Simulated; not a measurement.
**revPBE/STO-3G run of CH2ClN (SMILES [H]/N=C/Cl)**

Aim: the electronic atomisation energy of CH2ClN at revPBE/STO-3G, from 5 runs. 

Program for the calculation: unnamed code.

64 further runs of the same task are left out: 4 that didn't finish, 60 set aside as unsound or not needed.

### 1 Starting point

CH2ClN has 5 atoms, charge 0, and is taken as a singlet. As SMILES, `[H]/N=C/Cl`. The shape is that of a PBE0-D4/def2-TZVP optimisation.

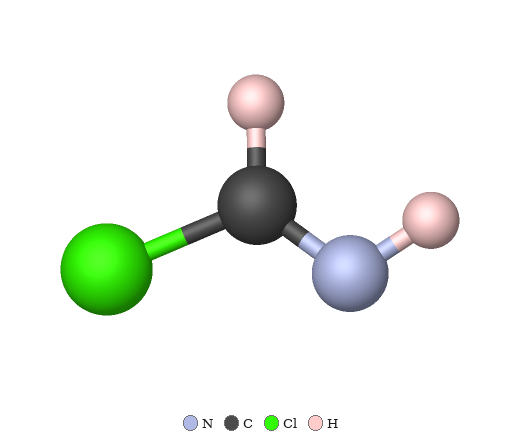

Viewed from a chosen angle; nitrogen light blue, carbon dark grey, chlorine green, hydrogen pink.

### 2 The energy at revPBE/STO-3G

in.yaml reads:

```yaml
crystal:
  periodic: [false, false, false]
  atoms:
    - {symbol: "N", position_ang: [-0.754800, -0.588400, -0.272200]}
    - {symbol: C, position_ang: [0.240900, 0.066200, 0.096600]}
    - {symbol: Cl, position_ang: [1.513100, -0.680300, 0.999000]}
    - {symbol: H, position_ang: [-1.400600, 0.006400, -0.789200]}
    - {symbol: H, position_ang: [0.451300, 1.122600, -0.075600]}
basis:
  gaussian:
    orbitals: STO-3G
hamiltonian:
  xc: {name: revPBE}
accuracy: high
```

On the command line:

```
dft run in.yaml --threads 1 --pin off --max-ram 2610MiB --events-out events.jsonl --progress --plain --runs-dir runs
```

Output:

```text
Warning: RAYON_NUM_THREADS=1 ignored (pool sized by the plan → 1); use --threads N
Functional definition: revPBE
  name "revPBE"
  parameter kappa = 1.245
  parameter beta = 0.06672455060314922
  exchange = pbe_x(kappa = kappa, mu = beta*pi^2/3)
  correlation = pbe_c(beta = beta)
376 factors; integrals over basis functions are off by at most 1.5e-8 eV
mean field evaluation 1: about -14906.8806 eV, gradient 2.8e1 eV
mean field evaluation 2: about -14896.3823 eV, gradient 6.8e1 eV
mean field evaluation 4: about -14909.0741 eV, gradient 1.9e0 eV
mean field evaluation 8: about -14909.0367 eV, gradient 2.0e-2 eV
mean field evaluation 16: about -14909.0367 eV, gradient 5.2e-8 eV
mean field -14909.03667098 eV, -547.8969919504 hartree, gradient 6.1e-8 eV, S^2 0.000000; 0 other end points of the search recorded, 0 dependent functions left out
reference -14909.03667310 eV, -547.8969920286 hartree; 16, 16 occupied and 5, 5 virtual orbitals, 376 factors
Total energy: -14909.03667310 eV, -547.8969920286 hartree
```

It took 1.1 s on 1 thread of Arm Neoverse V1, shared host; peak memory 0.092 GiB.

### 3 The C atom, same level

run.yaml reads:

```yaml
crystal:
  periodic: [false, false, false]
  atoms:
    - {symbol: C, position_ang: [0.000000, 0.000000, 0.000000]}
basis:
  gaussian:
    orbitals: STO-3G
magnetization:
  spin_polarized: true
  initial_magnetization: 2
hamiltonian:
  xc: {name: revPBE}
accuracy: high
```

Run the same way, it converges to -37.33887 Eh (log not shown).

### 4 The Cl atom

in.yaml reads:

```yaml
crystal:
  periodic: [false, false, false]
  atoms:
    - {symbol: Cl, position_ang: [0.000000, 0.000000, 0.000000]}
basis:
  gaussian:
    orbitals: STO-3G
magnetization:
  spin_polarized: true
  initial_magnetization: 1
hamiltonian:
  xc: {name: revPBE}
accuracy: high
```

Run the same way, it converges to -455.03639 Eh (log not shown).

### 5 The H atom

molecule.yaml reads:

```yaml
crystal:
  periodic: [false, false, false]
  atoms:
    - {symbol: H, position_ang: [0.000000, 0.000000, 0.000000]}
basis:
  gaussian: {orbitals: STO-3G}
magnetization: {spin_polarized: true, initial_magnetization: 1}
accuracy: high
hamiltonian: {xc: {name: revPBE}}
```

Run the same way, it converges to -0.47010 Eh (log not shown).

### 6 The N atom, same level

run.yaml reads:

```yaml
crystal:
  periodic: [false, false, false]
  atoms:
    - symbol: N
      position_ang: [0.000000, 0.000000, 0.000000]
basis:
  gaussian: {orbitals: STO-3G}
magnetization: {spin_polarized: true, initial_magnetization: 3}
hamiltonian: {xc: {name: revPBE}}
accuracy: high
```

Run the same way, it converges to -53.87487 Eh (log not shown).

### 7 Results

At revPBE/STO-3G:

| quantity | value |
| --- | --- |
| molecule: total energy | -547.89699 Eh |
| C atom: total energy | -37.33887 Eh |
| C atom: ⟨S²⟩ | 2.000 |
| Cl atom: total energy | -455.03639 Eh |
| Cl atom: ⟨S²⟩ | 0.750 |
| H atom: total energy | -0.47010 Eh |
| H atom: ⟨S²⟩ | 0.750 |
| N atom: total energy | -53.87487 Eh |
| N atom: ⟨S²⟩ | 3.750 |
| electronic atomisation energy | 19.229 eV |

What this shows: Taking the molecule apart into free atoms costs 19.23 eV (1855 kJ/mol), before zero-point energy and without spin-orbit coupling. In a minimal basis such a difference can be off by several eV, whatever the method.
